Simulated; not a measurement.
Run report: GaH3ClF, molecular dynamics (part 1 of 3)

- system: GaH3ClF
- method: RKS B3LYP/def2-TZVP

It belongs to a series of runs on one base structure; here: dynamics from the highest image of the converged band. Figures and captions count atoms from 1; the log counts them from 0 in places.

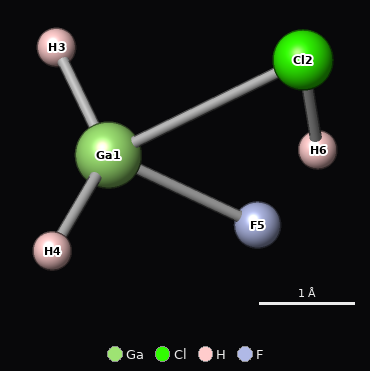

Fig. 1: The starting structure (ball-and-stick view, seen at a tilt; atoms are numbered from 1 in the order of the input). Sticks mark near contacts. Bond lengths as drawn: Cl–Ga 2.56 Å, Cl–H 1.43 Å, F–Ga 1.90 Å and Ga–H 1.55 Å.

The input
```yaml
crystal:
  periodic: [false, false, false]
  atoms:
    - { symbol: Ga, position_ang: [0.013295, -0.238021, -0.155945] }
    - { symbol: Cl, position_ang: [0.016241, -0.04096, 2.399343] }
    - { symbol: H, position_ang: [1.439989, 0.176324, -0.596508] }
    - { symbol: H, position_ang: [-1.436702, 0.10007, -0.585284] }
    - { symbol: F, position_ang: [0.063817, -1.989411, 0.589948] }
    - { symbol: H, position_ang: [0.049358, -1.319503, 1.768146] }
basis:
  gaussian: { orbitals: def2-TZVP }
hamiltonian:
  xc: b3lyp
md:
  timestep: 0.5
  n_steps: 200
  ensemble: nve
  temperature: 100.0
  initial_velocities: maxwell_boltzmann
  seed: 5413
```

Run as:
```bash
dft run input.yaml --threads 4 --pin off --max-ram 5120MiB --backend cpu --events-out ev --progress --plain --runs-dir out
```

Log
```
Engine: dft, x86_64-unknown-linux-gnu
Functional definition: B3LYP
  parameter a0 = 0.2
  parameter ax = 0.72
  parameter ac = 0.81
  exchange = (1 - a0 - ax)*slater_x + ax*b88_x + a0*exact_x
  correlation = (1 - ac)*vwn_rpa_c + ac*lyp_c
954 factors; their error is unknown
mean field evaluation 1: about -67668.4074 eV, gradient 4.4e1 eV
mean field evaluation 2: about -67662.2494 eV, gradient 8.2e1 eV
mean field evaluation 4: about -67670.8783 eV, gradient 3.1e0 eV
mean field evaluation 8: about -67670.8913 eV, gradient 2.8e-2 eV
mean field evaluation 16: about -67671.0761 eV, gradient 3.3e-5 eV
mean field -67671.07614690 eV, -2486.8661792958 hartree, gradient 3.3e-5 eV, S^2 0.000000; 0 other end points of the search recorded, 0 dependent functions left out
the calculation of the forces begins
reference -67671.07637919 eV, -2486.8661878323 hartree; 30, 30 occupied and 104, 104 virtual orbitals, 954 factors
md step     0: t =     0.00 fs  T =   100.0 K  F+E_penalty+E_count = -67671.07614690 eV  E_kin = 0.051704 eV  conserved = -67671.02444290 eV  (26 SCF iters)
these checks for a lower state are left out or cut short: starts, cluster_reference, orbital_swaps, neighbouring_geometries, increment
954 factors; their error is unknown
mean field -67671.07592658 eV, -2486.8661711991 hartree, gradient 1.4e-5 eV, S^2 0.000000; 0 other end points of the search recorded, 0 dependent functions left out
the calculation of the forces begins
reference -67671.07615894 eV, -2486.8661797383 hartree; 30, 30 occupied and 104, 104 virtual orbitals, 954 factors
md step     1: t =     0.50 fs  T =    99.6 K  F+E_penalty+E_count = -67671.07592658 eV  E_kin = 0.051485 eV  conserved = -67671.02444158 eV  (31 SCF iters)
[... from here on the SCF iterations and repeated set-up lines of each step are left out, up to the last step ...]
md step     2: t =     1.00 fs  T =    98.1 K  F+E_penalty+E_count = -67671.07516621 eV  E_kin = 0.050729 eV  conserved = -67671.02443736 eV  (31 SCF iters)
md step     3: t =     1.50 fs  T =    95.7 K  F+E_penalty+E_count = -67671.07393264 eV  E_kin = 0.049502 eV  conserved = -67671.02443049 eV  (30 SCF iters)
md step     4: t =     2.00 fs  T =    92.7 K  F+E_penalty+E_count = -67671.07233363 eV  E_kin = 0.047912 eV  conserved = -67671.02442165 eV  (31 SCF iters)
md step     5: t =     2.50 fs  T =    89.2 K  F+E_penalty+E_count = -67671.07050905 eV  E_kin = 0.046098 eV  conserved = -67671.02441149 eV  (31 SCF iters)
md step     6: t =     3.00 fs  T =    85.5 K  F+E_penalty+E_count = -67671.06861967 eV  E_kin = 0.044219 eV  conserved = -67671.02440087 eV  (31 SCF iters)
md step     7: t =     3.50 fs  T =    82.1 K  F+E_penalty+E_count = -67671.06683329 eV  E_kin = 0.042443 eV  conserved = -67671.02439076 eV  (31 SCF iters)
md step     8: t =     4.00 fs  T =    79.2 K  F+E_penalty+E_count = -67671.06530960 eV  E_kin = 0.040927 eV  conserved = -67671.02438213 eV  (31 SCF iters)
md step     9: t =     4.50 fs  T =    77.0 K  F+E_penalty+E_count = -67671.06418490 eV  E_kin = 0.039809 eV  conserved = -67671.02437590 eV  (31 SCF iters)
md step    10: t =     5.00 fs  T =    75.8 K  F+E_penalty+E_count = -67671.06355760 eV  E_kin = 0.039185 eV  conserved = -67671.02437302 eV  (31 SCF iters)
md step    11: t =     5.50 fs  T =    75.6 K  F+E_penalty+E_count = -67671.06347510 eV  E_kin = 0.039101 eV  conserved = -67671.02437396 eV  (31 SCF iters)
md step    12: t =     6.00 fs  T =    76.5 K  F+E_penalty+E_count = -67671.06392473 eV  E_kin = 0.039546 eV  conserved = -67671.02437914 eV  (31 SCF iters)
md step    13: t =     6.50 fs  T =    78.2 K  F+E_penalty+E_count = -67671.06482801 eV  E_kin = 0.040439 eV  conserved = -67671.02438853 eV  (30 SCF iters)
md step    14: t =     7.00 fs  T =    80.5 K  F+E_penalty+E_count = -67671.06604152 eV  E_kin = 0.041640 eV  conserved = -67671.02440190 eV  (31 SCF iters)
md step    15: t =     7.50 fs  T =    83.1 K  F+E_penalty+E_count = -67671.06736425 eV  E_kin = 0.042946 eV  conserved = -67671.02441820 eV  (31 SCF iters)
md step    16: t =     8.00 fs  T =    85.3 K  F+E_penalty+E_count = -67671.06855466 eV  E_kin = 0.044119 eV  conserved = -67671.02443569 eV  (27 SCF iters)
md step    17: t =     8.50 fs  T =    86.9 K  F+E_penalty+E_count = -67671.06935774 eV  E_kin = 0.044906 eV  conserved = -67671.02445209 eV  (31 SCF iters)
md step    18: t =     9.00 fs  T =    87.2 K  F+E_penalty+E_count = -67671.06954125 eV  E_kin = 0.045077 eV  conserved = -67671.02446460 eV  (31 SCF iters)
md step    19: t =     9.50 fs  T =    86.0 K  F+E_penalty+E_count = -67671.06893919 eV  E_kin = 0.044469 eV  conserved = -67671.02447029 eV  (31 SCF iters)
md step    20: t =    10.00 fs  T =    83.2 K  F+E_penalty+E_count = -67671.06749595 eV  E_kin = 0.043029 eV  conserved = -67671.02446694 eV  (30 SCF iters)
md step    21: t =    10.50 fs  T =    79.0 K  F+E_penalty+E_count = -67671.06530024 eV  E_kin = 0.040847 eV  conserved = -67671.02445317 eV  (30 SCF iters)
md step    22: t =    11.00 fs  T =    73.8 K  F+E_penalty+E_count = -67671.06259896 eV  E_kin = 0.038169 eV  conserved = -67671.02443026 eV  (30 SCF iters)
md step    23: t =    11.50 fs  T =    68.4 K  F+E_penalty+E_count = -67671.05977616 eV  E_kin = 0.035374 eV  conserved = -67671.02440186 eV  (31 SCF iters)
md step    24: t =    12.00 fs  T =    63.7 K  F+E_penalty+E_count = -67671.05729439 eV  E_kin = 0.032921 eV  conserved = -67671.02437373 eV  (31 SCF iters)
md step    25: t =    12.50 fs  T =    60.4 K  F+E_penalty+E_count = -67671.05560399 eV  E_kin = 0.031251 eV  conserved = -67671.02435253 eV  (31 SCF iters)
md step    26: t =    13.00 fs  T =    59.4 K  F+E_penalty+E_count = -67671.05504032 eV  E_kin = 0.030696 eV  conserved = -67671.02434399 eV  (30 SCF iters)
md step    27: t =    13.50 fs  T =    60.7 K  F+E_penalty+E_count = -67671.05573744 eV  E_kin = 0.031387 eV  conserved = -67671.02435084 eV  (24 SCF iters)
md step    28: t =    14.00 fs  T =    64.2 K  F+E_penalty+E_count = -67671.05758717 eV  E_kin = 0.033215 eV  conserved = -67671.02437191 eV  (24 SCF iters)
md step    29: t =    14.50 fs  T =    69.3 K  F+E_penalty+E_count = -67671.06025789 eV  E_kin = 0.035855 eV  conserved = -67671.02440254 eV  (24 SCF iters)
md step    30: t =    15.00 fs  T =    75.1 K  F+E_penalty+E_count = -67671.06326827 eV  E_kin = 0.038833 eV  conserved = -67671.02443548 eV  (31 SCF iters)
md step    31: t =    15.50 fs  T =    80.5 K  F+E_penalty+E_count = -67671.06609510 eV  E_kin = 0.041631 eV  conserved = -67671.02446399 eV  (31 SCF iters)
md step    32: t =    16.00 fs  T =    84.7 K  F+E_penalty+E_count = -67671.06828106 eV  E_kin = 0.043798 eV  conserved = -67671.02448276 eV  (30 SCF iters)
md step    33: t =    16.50 fs  T =    87.1 K  F+E_penalty+E_count = -67671.06951826 eV  E_kin = 0.045029 eV  conserved = -67671.02448923 eV  (31 SCF iters)
md step    34: t =    17.00 fs  T =    87.4 K  F+E_penalty+E_count = -67671.06969063 eV  E_kin = 0.045207 eV  conserved = -67671.02448330 eV  (31 SCF iters)
md step    35: t =    17.50 fs  T =    85.9 K  F+E_penalty+E_count = -67671.06887555 eV  E_kin = 0.044408 eV  conserved = -67671.02446755 eV  (27 SCF iters)
md step    36: t =    18.00 fs  T =    82.9 K  F+E_penalty+E_count = -67671.06731033 eV  E_kin = 0.042865 eV  conserved = -67671.02444515 eV  (31 SCF iters)
md step    37: t =    18.50 fs  T =    79.1 K  F+E_penalty+E_count = -67671.06534085 eV  E_kin = 0.040921 eV  conserved = -67671.02441994 eV  (31 SCF iters)
md step    38: t =    19.00 fs  T =    75.4 K  F+E_penalty+E_count = -67671.06336156 eV  E_kin = 0.038966 eV  conserved = -67671.02439548 eV  (31 SCF iters)
md step    39: t =    19.50 fs  T =    72.3 K  F+E_penalty+E_count = -67671.06175830 eV  E_kin = 0.037384 eV  conserved = -67671.02437479 eV  (24 SCF iters)
md step    40: t =    20.00 fs  T =    70.6 K  F+E_penalty+E_count = -67671.06085896 eV  E_kin = 0.036499 eV  conserved = -67671.02436021 eV  (24 SCF iters)
md step    41: t =    20.50 fs  T =    70.7 K  F+E_penalty+E_count = -67671.06089514 eV  E_kin = 0.036542 eV  conserved = -67671.02435335 eV  (24 SCF iters)
md step    42: t =    21.00 fs  T =    72.8 K  F+E_penalty+E_count = -67671.06197559 eV  E_kin = 0.037620 eV  conserved = -67671.02435514 eV  (24 SCF iters)
md step    43: t =    21.50 fs  T =    76.8 K  F+E_penalty+E_count = -67671.06407177 eV  E_kin = 0.039706 eV  conserved = -67671.02436569 eV  (23 SCF iters)
md step    44: t =    22.00 fs  T =    82.5 K  F+E_penalty+E_count = -67671.06701623 eV  E_kin = 0.042632 eV  conserved = -67671.02438432 eV  (31 SCF iters)
md step    45: t =    22.50 fs  T =    89.2 K  F+E_penalty+E_count = -67671.07051502 eV  E_kin = 0.046106 eV  conserved = -67671.02440941 eV  (31 SCF iters)
md step    46: t =    23.00 fs  T =    96.2 K  F+E_penalty+E_count = -67671.07417588 eV  E_kin = 0.049738 eV  conserved = -67671.02443815 eV  (31 SCF iters)
md step    47: t =    23.50 fs  T =   102.7 K  F+E_penalty+E_count = -67671.07755430 eV  E_kin = 0.053088 eV  conserved = -67671.02446662 eV  (31 SCF iters)
md step    48: t =    24.00 fs  T =   107.8 K  F+E_penalty+E_count = -67671.08021715 eV  E_kin = 0.055727 eV  conserved = -67671.02449021 eV  (31 SCF iters)
md step    49: t =    24.50 fs  T =   110.9 K  F+E_penalty+E_count = -67671.08181869 eV  E_kin = 0.057315 eV  conserved = -67671.02450332 eV  (30 SCF iters)
md step    50: t =    25.00 fs  T =   111.6 K  F+E_penalty+E_count = -67671.08218167 eV  E_kin = 0.057680 eV  conserved = -67671.02450170 eV  (30 SCF iters)
md step    51: t =    25.50 fs  T =   110.0 K  F+E_penalty+E_count = -67671.08136194 eV  E_kin = 0.056878 eV  conserved = -67671.02448346 eV  (31 SCF iters)
md step    52: t =    26.00 fs  T =   106.8 K  F+E_penalty+E_count = -67671.07967521 eV  E_kin = 0.055225 eV  conserved = -67671.02445036 eV  (31 SCF iters)
md step    53: t =    26.50 fs  T =   103.0 K  F+E_penalty+E_count = -67671.07766470 eV  E_kin = 0.053256 eV  conserved = -67671.02440858 eV  (31 SCF iters)
md step    54: t =    27.00 fs  T =    99.9 K  F+E_penalty+E_count = -67671.07600028 eV  E_kin = 0.051632 eV  conserved = -67671.02436807 eV  (27 SCF iters)
md step    55: t =    27.50 fs  T =    98.6 K  F+E_penalty+E_count = -67671.07532338 eV  E_kin = 0.050984 eV  conserved = -67671.02433982 eV  (31 SCF iters)
md step    56: t =    28.00 fs  T =   100.1 K  F+E_penalty+E_count = -67671.07607815 eV  E_kin = 0.051746 eV  conserved = -67671.02433217 eV  (24 SCF iters)
md step    57: t =    28.50 fs  T =   104.5 K  F+E_penalty+E_count = -67671.07838394 eV  E_kin = 0.054036 eV  conserved = -67671.02434776 eV  (24 SCF iters)
md step    58: t =    29.00 fs  T =   111.4 K  F+E_penalty+E_count = -67671.08199555 eV  E_kin = 0.057613 eV  conserved = -67671.02438239 eV  (24 SCF iters)
md step    59: t =    29.50 fs  T =   119.8 K  F+E_penalty+E_count = -67671.08636778 eV  E_kin = 0.061941 eV  conserved = -67671.02442666 eV  (31 SCF iters)
md step    60: t =    30.00 fs  T =   128.3 K  F+E_penalty+E_count = -67671.09080079 eV  E_kin = 0.066332 eV  conserved = -67671.02446916 eV  (31 SCF iters)
md step    61: t =    30.50 fs  T =   135.6 K  F+E_penalty+E_count = -67671.09461609 eV  E_kin = 0.070116 eV  conserved = -67671.02450021 eV  (31 SCF iters)
md step    62: t =    31.00 fs  T =   140.8 K  F+E_penalty+E_count = -67671.09730840 eV  E_kin = 0.072794 eV  conserved = -67671.02451427 eV  (31 SCF iters)
md step    63: t =    31.50 fs  T =   143.4 K  F+E_penalty+E_count = -67671.09863629 eV  E_kin = 0.074126 eV  conserved = -67671.02451033 eV  (31 SCF iters)
md step    64: t =    32.00 fs  T =   143.4 K  F+E_penalty+E_count = -67671.09864163 eV  E_kin = 0.074150 eV  conserved = -67671.02449120 eV  (32 SCF iters)
md step    65: t =    32.50 fs  T =   141.5 K  F+E_penalty+E_count = -67671.09760916 eV  E_kin = 0.073147 eV  conserved = -67671.02446196 eV  (31 SCF iters)
md step    66: t =    33.00 fs  T =   138.4 K  F+E_penalty+E_count = -67671.09598882 eV  E_kin = 0.071561 eV  conserved = -67671.02442824 eV  (32 SCF iters)
md step    67: t =    33.50 fs  T =   135.2 K  F+E_penalty+E_count = -67671.09430481 eV  E_kin = 0.069909 eV  conserved = -67671.02439594 eV  (31 SCF iters)
md step    68: t =    34.00 fs  T =   132.9 K  F+E_penalty+E_count = -67671.09306603 eV  E_kin = 0.068697 eV  conserved = -67671.02436944 eV  (23 SCF iters)
md step    69: t =    34.50 fs  T =   132.2 K  F+E_penalty+E_count = -67671.09269184 eV  E_kin = 0.068340 eV  conserved = -67671.02435226 eV  (24 SCF iters)
md step    70: t =    35.00 fs  T =   133.7 K  F+E_penalty+E_count = -67671.09345445 eV  E_kin = 0.069108 eV  conserved = -67671.02434673 eV  (23 SCF iters)
md step    71: t =    35.50 fs  T =   137.5 K  F+E_penalty+E_count = -67671.09544091 eV  E_kin = 0.071087 eV  conserved = -67671.02435399 eV  (32 SCF iters)
md step    72: t =    36.00 fs  T =   143.4 K  F+E_penalty+E_count = -67671.09853535 eV  E_kin = 0.074162 eV  conserved = -67671.02437384 eV  (32 SCF iters)
md step    73: t =    36.50 fs  T =   150.9 K  F+E_penalty+E_count = -67671.10242384 eV  E_kin = 0.078019 eV  conserved = -67671.02440454 eV  (27 SCF iters)
md step    74: t =    37.00 fs  T =   158.9 K  F+E_penalty+E_count = -67671.10662567 eV  E_kin = 0.082183 eV  conserved = -67671.02444261 eV  (32 SCF iters)
md step    75: t =    37.50 fs  T =   166.5 K  F+E_penalty+E_count = -67671.11055390 eV  E_kin = 0.086072 eV  conserved = -67671.02448199 eV  (31 SCF iters)
md step    76: t =    38.00 fs  T =   172.3 K  F+E_penalty+E_count = -67671.11360946 eV  E_kin = 0.089094 eV  conserved = -67671.02451530 eV  (31 SCF iters)
md step    77: t =    38.50 fs  T =   175.5 K  F+E_penalty+E_count = -67671.11529981 eV  E_kin = 0.090766 eV  conserved = -67671.02453427 eV  (31 SCF iters)
md step    78: t =    39.00 fs  T =   175.7 K  F+E_penalty+E_count = -67671.11536699 eV  E_kin = 0.090835 eV  conserved = -67671.02453199 eV  (31 SCF iters)
md step    79: t =    39.50 fs  T =   172.9 K  F+E_penalty+E_count = -67671.11389175 eV  E_kin = 0.089387 eV  conserved = -67671.02450524 eV  (31 SCF iters)
md step    80: t =    40.00 fs  T =   168.0 K  F+E_penalty+E_count = -67671.11133346 eV  E_kin = 0.086876 eV  conserved = -67671.02445767 eV  (32 SCF iters)
md step    81: t =    40.50 fs  T =   162.6 K  F+E_penalty+E_count = -67671.10846690 eV  E_kin = 0.084067 eV  conserved = -67671.02440037 eV  (32 SCF iters)
md step    82: t =    41.00 fs  T =   158.3 K  F+E_penalty+E_count = -67671.10620618 eV  E_kin = 0.081857 eV  conserved = -67671.02434958 eV  (31 SCF iters)
md step    83: t =    41.50 fs  T =   156.7 K  F+E_penalty+E_count = -67671.10535193 eV  E_kin = 0.081030 eV  conserved = -67671.02432161 eV  (31 SCF iters)
md step    84: t =    42.00 fs  T =   158.6 K  F+E_penalty+E_count = -67671.10634167 eV  E_kin = 0.082015 eV  conserved = -67671.02432638 eV  (24 SCF iters)
md step    85: t =    42.50 fs  T =   163.9 K  F+E_penalty+E_count = -67671.10910027 eV  E_kin = 0.084737 eV  conserved = -67671.02436290 eV  (24 SCF iters)
md step    86: t =    43.00 fs  T =   171.4 K  F+E_penalty+E_count = -67671.11305505 eV  E_kin = 0.088635 eV  conserved = -67671.02441979 eV  (32 SCF iters)
md step    87: t =    43.50 fs  T =   179.5 K  F+E_penalty+E_count = -67671.11731113 eV  E_kin = 0.092831 eV  conserved = -67671.02447972 eV  (32 SCF iters)
md step    88: t =    44.00 fs  T =   186.4 K  F+E_penalty+E_count = -67671.12091806 eV  E_kin = 0.096392 eV  conserved = -67671.02452618 eV  (32 SCF iters)
md step    89: t =    44.50 fs  T =   190.7 K  F+E_penalty+E_count = -67671.12312828 eV  E_kin = 0.098580 eV  conserved = -67671.02454836 eV  (32 SCF iters)
md step    90: t =    45.00 fs  T =   191.5 K  F+E_penalty+E_count = -67671.12356860 eV  E_kin = 0.099025 eV  conserved = -67671.02454341 eV  (32 SCF iters)
md step    91: t =    45.50 fs  T =   189.1 K  F+E_penalty+E_count = -67671.12229099 eV  E_kin = 0.097776 eV  conserved = -67671.02451539 eV  (27 SCF iters)
md step    92: t =    46.00 fs  T =   184.2 K  F+E_penalty+E_count = -67671.11971538 eV  E_kin = 0.095243 eV  conserved = -67671.02447252 eV  (32 SCF iters)
md step    93: t =    46.50 fs  T =   178.1 K  F+E_penalty+E_count = -67671.11650326 eV  E_kin = 0.092079 eV  conserved = -67671.02442457 eV  (32 SCF iters)
md step    94: t =    47.00 fs  T =   172.2 K  F+E_penalty+E_count = -67671.11340457 eV  E_kin = 0.089024 eV  conserved = -67671.02438067 eV  (32 SCF iters)
md step    95: t =    47.50 fs  T =   167.8 K  F+E_penalty+E_count = -67671.11111107 eV  E_kin = 0.086763 eV  conserved = -67671.02434822 eV  (24 SCF iters)
md step    96: t =    48.00 fs  T =   166.0 K  F+E_penalty+E_count = -67671.11013625 eV  E_kin = 0.085804 eV  conserved = -67671.02433235 eV  (24 SCF iters)
md step    97: t =    48.50 fs  T =   167.1 K  F+E_penalty+E_count = -67671.11073101 eV  E_kin = 0.086395 eV  conserved = -67671.02433582 eV  (23 SCF iters)
md step    98: t =    49.00 fs  T =   171.1 K  F+E_penalty+E_count = -67671.11283944 eV  E_kin = 0.088481 eV  conserved = -67671.02435878 eV  (32 SCF iters)
md step    99: t =    49.50 fs  T =   177.4 K  F+E_penalty+E_count = -67671.11609784 eV  E_kin = 0.091699 eV  conserved = -67671.02439854 eV  (32 SCF iters)
md step   100: t =    50.00 fs  T =   184.6 K  F+E_penalty+E_count = -67671.11988135 eV  E_kin = 0.095432 eV  conserved = -67671.02444920 eV  (32 SCF iters)
md step   101: t =    50.50 fs  T =   191.3 K  F+E_penalty+E_count = -67671.12340205 eV  E_kin = 0.098900 eV  conserved = -67671.02450161 eV  (32 SCF iters)
md step   102: t =    51.00 fs  T =   195.9 K  F+E_penalty+E_count = -67671.12585761 eV  E_kin = 0.101314 eV  conserved = -67671.02454403 eV  (31 SCF iters)
md step   103: t =    51.50 fs  T =   197.4 K  F+E_penalty+E_count = -67671.12661688 eV  E_kin = 0.102053 eV  conserved = -67671.02456422 eV  (31 SCF iters)
md step   104: t =    52.00 fs  T =   195.1 K  F+E_penalty+E_count = -67671.12540835 eV  E_kin = 0.100855 eV  conserved = -67671.02455301 eV  (31 SCF iters)
md step   105: t =    52.50 fs  T =   189.4 K  F+E_penalty+E_count = -67671.12245566 eV  E_kin = 0.097947 eV  conserved = -67671.02450870 eV  (31 SCF iters)
md step   106: t =    53.00 fs  T =   181.9 K  F+E_penalty+E_count = -67671.11849382 eV  E_kin = 0.094054 eV  conserved = -67671.02444026 eV  (32 SCF iters)
md step   107: t =    53.50 fs  T =   174.6 K  F+E_penalty+E_count = -67671.11461986 eV  E_kin = 0.090253 eV  conserved = -67671.02436718 eV  (32 SCF iters)
md step   108: t =    54.00 fs  T =   169.6 K  F+E_penalty+E_count = -67671.11198724 eV  E_kin = 0.087674 eV  conserved = -67671.02431372 eV  (32 SCF iters)
```

The B3LYP/def2-TZVP dynamics run behind this (6 atoms in its input) took 1.7 min of wall time on 4 threads of AMD EPYC 9B45 (Zen 5), with a peak memory of 0.29 GiB. The host was shared, so the time is rough. The program was a development build.
